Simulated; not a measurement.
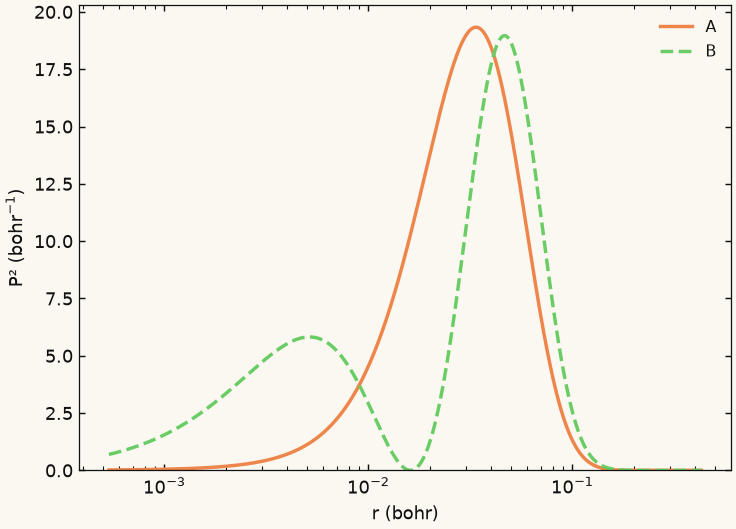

The plutonium ion Pu⁸²⁺; electrons: [Ne] 3s2. Theory: Dirac Kohn-Sham, BLYP, spin-unpolarised, spherical densities, point nucleus (computed with the in-house radial solver).

The plot shows the radial probability densities P² (large components) of 2s and 2p1/2.

Question: Which curve belongs to which orbital?

Answer: A is 2p1/2; B is 2s. 2p1/2: outer maximum at 0.0330 bohr, ⟨r⟩ = 0.0435 bohr, 0 nodes, eigenvalue −30.25 keV; 2s: outer maximum at 0.0466 bohr, ⟨r⟩ = 0.0540 bohr, 1 node, eigenvalue −30.94 keV.

Cost: the run behind this needed 0.05 s (wall time) on one thread (processor not recorded).
